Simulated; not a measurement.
Run report: ZrN2H6Cl2, nudged elastic band (part 1 of 2)

The run: nudged elastic band of ZrN2H6Cl2. Method and program: RKS PBE/def2-SVP.

One setting was made poor on purpose. It belongs to a series of runs on one base structure; here: band between the two ends.

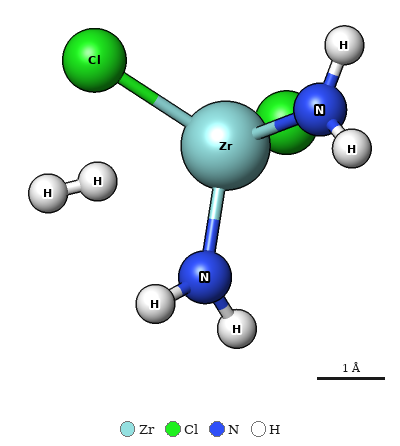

**Figure 1.** The starting structure (ball-and-stick view, seen at a tilt). Sticks mark near contacts.

### Results in brief

```csv
quantity,value
outcome,converged
"highest image above the start",0.083 eV
"highest image above the end",0.073 eV
hardware,"4 threads of Arm Neoverse V1, 24 GiB of memory available, shared host"
wall time,6.1 min (CPU time 22 min)
peak memory,0.2 GiB
```

### Remarks

A deliberately poor setting: loose force. Whether the highest image is a saddle point, and of what order, was not checked.

### The input
```yaml
crystal:
  periodic: [false, false, false]
  atoms:
    - { symbol: Zr, position_ang: [-0.148666, 0.186993, -0.107554] }
    - { symbol: Cl, position_ang: [-0.176096, 0.254953, 2.277425] }
    - { symbol: Cl, position_ang: [2.030073, 0.267175, -1.065505] }
    - { symbol: "N", position_ang: [-1.173157, 1.796548, -0.776859] }
    - { symbol: H, position_ang: [-2.036112, 1.821042, -1.330711] }
    - { symbol: H, position_ang: [-0.876468, 2.765007, -0.597186] }
    - { symbol: "N", position_ang: [-1.191976, -1.398474, -0.794361] }
    - { symbol: H, position_ang: [-1.926511, -1.896209, -0.27438] }
    - { symbol: H, position_ang: [-0.995678, -1.92168, -1.657491] }
    - { symbol: H, position_ang: [2.05283, -2.744808, 1.608586] }
    - { symbol: H, position_ang: [1.62706, -2.248947, 2.015137] }
basis:
  gaussian: { orbitals: def2-SVP }
hamiltonian:
  xc: pbe
neb:
  order_check: false
  images: 7
  f_tol: 0.5
  max_iterations: 60
  final_atoms:
    - { symbol: Zr, position_ang: [-0.42742699, -0.21879245, -0.19394638] }
    - { symbol: Cl, position_ang: [-0.70084704, -0.57342355, 2.14614492] }
    - { symbol: Cl, position_ang: [1.77607261, -0.63496926, -1.00029559] }
    - { symbol: "N", position_ang: [-0.88997256, 1.70980679, -0.59243372] }
    - { symbol: H, position_ang: [-0.37634621, 2.50715091, -0.19414562] }
    - { symbol: H, position_ang: [-1.63812268, 2.07583047, -1.19147552] }
    - { symbol: "N", position_ang: [-1.77367423, -1.29971941, -1.23925218] }
    - { symbol: H, position_ang: [-2.66742937, -1.65733027, -0.87694606] }
    - { symbol: H, position_ang: [-1.62666176, -1.6905023, -2.17877288] }
    - { symbol: H, position_ang: [2.98084952, -1.67588058, 1.99851061] }
    - { symbol: H, position_ang: [2.52885772, -1.66057034, 2.61971341] }
  initial_path:
    images:
      - { positions_ang: [[-0.148666, 0.186993, -0.107554], [-0.176096, 0.254953, 2.277425], [2.030073, 0.267175, -1.065505], [-1.173157, 1.796548, -0.776859], [-2.036112, 1.821042, -1.330711], [-0.876468, 2.765007, -0.597186], [-1.191976, -1.398474, -0.794361], [-1.926511, -1.896209, -0.27438], [-0.995678, -1.92168, -1.657491], [2.05283, -2.744808, 1.608586], [1.62706, -2.248947, 2.015137]] }
      - { positions_ang: [[-0.11106488, 0.13982856, -0.08057116], [-0.12424847, 0.18310184, 2.42558376], [2.11489288, 0.1999844, -1.01495357], [-1.13979395, 1.80076651, -0.75899552], [-2.04280095, 1.80705382, -1.24256251], [-0.78645196, 2.75697153, -0.64077411], [-1.15739427, -1.49714174, -0.78175921], [-1.84089168, -2.02581969, -0.22295605], [-1.00421316, -1.94911403, -1.6872606], [1.82066347, -2.4878662, 1.36853677], [1.45660196, -2.04616502, 1.93281319]] }
      - { positions_ang: [[-0.07346376, 0.09266412, -0.05358831], [-0.07240094, 0.11125069, 2.57374252], [2.19971276, 0.13279381, -0.96440215], [-1.10643091, 1.80498503, -0.74113204], [-2.04948989, 1.79306564, -1.15441402], [-0.69643592, 2.74893607, -0.68436221], [-1.12281253, -1.59580949, -0.76915742], [-1.75527236, -2.15543038, -0.1715321], [-1.01274831, -1.97654805, -1.71703019], [1.58849693, -2.2309244, 1.12848754], [1.28614392, -1.84338303, 1.85048937]] }
      - { positions_ang: [[-0.03586264, 0.04549968, -0.02660547], [-0.02055341, 0.03939953, 2.72190128], [2.28453264, 0.06560321, -0.91385072], [-1.07306786, 1.80920354, -0.72326856], [-2.05617884, 1.77907746, -1.06626552], [-0.60641987, 2.7409006, -0.72795032], [-1.0882308, -1.69447723, -0.75655563], [-1.66965304, -2.28504106, -0.12010814], [-1.02128347, -2.00398208, -1.74679979], [1.3563304, -1.97398259, 0.88843831], [1.11568588, -1.64060105, 1.76816556]] }
      - { positions_ang: [[0.00173848, -0.00166477, 0.00037737], [0.03129412, -0.03245162, 2.87006005], [2.36935252, -0.00158739, -0.86329929], [-1.03970481, 1.81342206, -0.70540507], [-2.06286779, 1.76508928, -0.97811703], [-0.51640383, 2.73286513, -0.77153843], [-1.05364906, -1.79314498, -0.74395384], [-1.58403371, -2.41465175, -0.06868419], [-1.02981862, -2.03141611, -1.77656939], [1.12416386, -1.71704079, 0.64838908], [0.94522784, -1.43781906, 1.68584174]] }
      - { positions_ang: [[-0.10555289, -0.05594669, -0.04820356], [-0.15174117, -0.1676946, 2.68908126], [2.22103254, -0.15993286, -0.89754836], [-1.00227175, 1.78751824, -0.67716224], [-1.64123739, 1.95060469, -0.78212418], [-0.79683355, 2.56860646, -0.8765227], [-1.23365535, -1.66978859, -0.86777843], [-1.85488263, -2.22532138, -0.27074966], [-1.17902941, -1.94618766, -1.87712026], [1.58833528, -1.70675074, 0.98591946], [1.34113531, -1.49350688, 1.91930966]] }
      - { positions_ang: [[-0.21284425, -0.11022861, -0.0967845], [-0.33477646, -0.30293759, 2.50810248], [2.07271256, -0.31827833, -0.93179744], [-0.96483869, 1.76161443, -0.6489194], [-1.219607, 2.13612009, -0.58613133], [-1.07726326, 2.4043478, -0.98150697], [-1.41366164, -1.5464322, -0.99160301], [-2.12573154, -2.03599101, -0.47281512], [-1.32824019, -1.8609592, -1.97767113], [2.05250669, -1.69646069, 1.32344985], [1.73704278, -1.5491947, 2.15277758]] }
      - { positions_ang: [[-0.32013562, -0.16451053, -0.14536544], [-0.51781175, -0.43818057, 2.3271237], [1.92439258, -0.47662379, -0.96604651], [-0.92740562, 1.73571061, -0.62067656], [-0.7979766, 2.3216355, -0.39013847], [-1.35769297, 2.24008913, -1.08649125], [-1.59366794, -1.4230758, -1.11542759], [-2.39658046, -1.84666064, -0.67488059], [-1.47745098, -1.77573075, -2.07822201], [2.51667811, -1.68617064, 1.66098023], [2.13295025, -1.60488252, 2.38624549]] }
      - { positions_ang: [[-0.42742699, -0.21879245, -0.19394638], [-0.70084704, -0.57342355, 2.14614492], [1.77607261, -0.63496926, -1.00029559], [-0.88997256, 1.70980679, -0.59243372], [-0.37634621, 2.50715091, -0.19414562], [-1.63812268, 2.07583047, -1.19147552], [-1.77367423, -1.29971941, -1.23925218], [-2.66742937, -1.65733027, -0.87694606], [-1.62666176, -1.6905023, -2.17877288], [2.98084952, -1.67588058, 1.99851061], [2.52885772, -1.66057034, 2.61971341]] }
```

Launched with:
```bash
dft run input.yaml --threads 4 --pin off --max-ram 5120MiB --backend cpu --events-out ev --progress --plain --runs-dir out
```

### Output
```
Engine: dft, aarch64-unknown-linux-gnu
Functional definition: PBE
  parameter kappa = 0.804
  parameter beta = 0.06672455060314922
  exchange = pbe_x(kappa = kappa, mu = beta*pi^2/3)
  correlation = pbe_c(beta = beta)
1360 factors; their error is unknown
mean field evaluation 1: about -29368.0606 eV, gradient 9.2e1 eV
mean field evaluation 2: about -29217.3467 eV, gradient 2.3e2 eV
mean field evaluation 4: about -29382.9681 eV, gradient 3.1e1 eV
mean field evaluation 8: about -29385.7145 eV, gradient 2.9e-1 eV
mean field evaluation 16: about -29385.6594 eV, gradient 6.3e-4 eV
mean field -29385.65938148 eV, -1079.9030639541 hartree, gradient 2.7e-5 eV, S^2 0.000000; 0 other end points of the search recorded, 0 dependent functions left out
the calculation of the forces begins
reference -29385.65947686 eV, -1079.9030674592 hartree; 33, 33 occupied and 92, 92 virtual orbitals, 1360 factors
1360 factors; their error is unknown
mean field evaluation 32: about -29385.7066 eV, gradient 6.4e-2 eV
mean field -29385.64924471 eV, -1079.9026914345 hartree, gradient 2.9e-5 eV, S^2 0.000000; 0 other end points of the search recorded, 0 dependent functions left out
[... from here on the field's lines of each further geometry are left out, up to the last ...]
NEB iter   1: max|band force component| = 2.085e2 eV/Å  barrier→ = 43.6389 eV  barrier← = 43.6287 eV  Δτ_max = 0.2000 Å  (281 SCF iters)
NEB iter   2: max|band force component| = 3.359e1 eV/Å  barrier→ = 11.4114 eV  barrier← = 11.4013 eV  Δτ_max = 0.2000 Å  (249 SCF iters)
NEB iter   3: max|band force component| = 2.158e1 eV/Å  barrier→ = 6.7584 eV  barrier← = 6.7483 eV  Δτ_max = 0.2000 Å  (235 SCF iters)
NEB iter   4: max|band force component| = 1.148e1 eV/Å  barrier→ = 3.9366 eV  barrier← = 3.9265 eV  Δτ_max = 0.1992 Å  (237 SCF iters)
NEB iter   5: max|band force component| = 5.797e0 eV/Å  barrier→ = 2.0289 eV  barrier← = 2.0188 eV  Δτ_max = 0.1989 Å  (241 SCF iters)
NEB iter   6: max|band force component| = 3.750e0 eV/Å  barrier→ = 0.8317 eV  barrier← = 0.8215 eV  Δτ_max = 0.2000 Å  (218 SCF iters)
NEB iter   7: max|band force component| = 2.199e0 eV/Å  barrier→ = 0.3768 eV  barrier← = 0.3667 eV  Δτ_max = 0.1999 Å  (218 SCF iters)
NEB iter   8: max|band force component| = 1.580e0 eV/Å  barrier→ = 0.2960 eV  barrier← = 0.2859 eV  Δτ_max = 0.2000 Å  (213 SCF iters)
NEB iter   9: max|band force component| = 1.901e0 eV/Å  barrier→ = 0.2473 eV  barrier← = 0.2372 eV  Δτ_max = 0.1000 Å  (212 SCF iters)
NEB iter  10: max|band force component| = 1.493e0 eV/Å  barrier→ = 0.2306 eV  barrier← = 0.2204 eV  Δτ_max = 0.1000 Å  (208 SCF iters)
NEB iter  11: max|band force component| = 1.270e0 eV/Å  barrier→ = 0.2314 eV  barrier← = 0.2213 eV  Δτ_max = 0.2000 Å  (212 SCF iters)
NEB iter  12: max|band force component| = 1.103e0 eV/Å  barrier→ = 0.2067 eV  barrier← = 0.1966 eV  Δτ_max = 0.2000 Å  (221 SCF iters)
NEB iter  13: max|band force component| = 7.033e-1 eV/Å  barrier→ = 0.1558 eV  barrier← = 0.1457 eV  Δτ_max = 0.2000 Å  (225 SCF iters)
NEB iter  14: max|band force component| = 7.814e-1 eV/Å  barrier→ = 0.1341 eV  barrier← = 0.1239 eV  Δτ_max = 0.2000 Å  (220 SCF iters)
NEB iter  15: max|band force component| = 8.531e-1 eV/Å  barrier→ = 0.0918 eV  barrier← = 0.0817 eV  Δτ_max = 0.1978 Å  (222 SCF iters)
NEB iter  16: max|band force component| = 1.150e0 eV/Å  barrier→ = 0.0770 eV  barrier← = 0.0669 eV  Δτ_max = 0.1990 Å  (212 SCF iters)
NEB iter  17: max|band force component| = 7.185e-1 eV/Å  barrier→ = 0.0609 eV  barrier← = 0.0508 eV  Δτ_max = 0.2000 Å  (214 SCF iters)
NEB iter  18: max|band force component| = 7.504e-1 eV/Å  barrier→ = 0.0646 eV  barrier← = 0.0545 eV  Δτ_max = 0.1993 Å  (232 SCF iters)
NEB iter  19: max|band force component| = 1.074e0 eV/Å  barrier→ = 0.0763 eV  barrier← = 0.0662 eV  Δτ_max = 0.2000 Å  (233 SCF iters)
NEB iter  20: max|band force component| = 1.220e0 eV/Å  barrier→ = 0.0869 eV  barrier← = 0.0768 eV  Δτ_max = 0.1971 Å  (217 SCF iters)
NEB iter  21: max|band force component| = 9.970e-1 eV/Å  barrier→ = 0.0915 eV  barrier← = 0.0814 eV  Δτ_max = 0.2000 Å  (220 SCF iters)
NEB iter  22: max|band force component| = 6.285e-1 eV/Å  barrier→ = 0.0832 eV  barrier← = 0.0731 eV  Δτ_max = 0.2000 Å  (223 SCF iters)
NEB iter  23: max|band force component| = 7.031e-1 eV/Å  barrier→ = 0.0969 eV  barrier← = 0.0868 eV  Δτ_max = 0.1010 Å  (222 SCF iters)
NEB iter  24: max|band force component| = 6.520e-1 eV/Å  barrier→ = 0.0922 eV  barrier← = 0.0821 eV  Δτ_max = 0.0813 Å  (203 SCF iters)
the calculation of the forces begins
reference -29385.65246122 eV, -1079.9028096391 hartree; 33, 33 occupied and 92, 92 virtual orbitals, 1360 factors
1360 factors; their error is unknown
mean field -29385.57632237 eV, -1079.9000115881 hartree, gradient 2.5e-5 eV, S^2 0.000000; 1 other end points of the search recorded, 0 dependent functions left out
the calculation of the forces begins
reference -29385.57641521 eV, -1079.9000149998 hartree; 33, 33 occupied and 92, 92 virtual orbitals, 1360 factors
NEB iter  25: max|band force component| = 3.374e-1 eV/Å  barrier→ = 0.0831 eV  barrier← = 0.0729 eV  CI = image 5  Δτ_max = 0.0000 Å  (432 SCF iters)
```
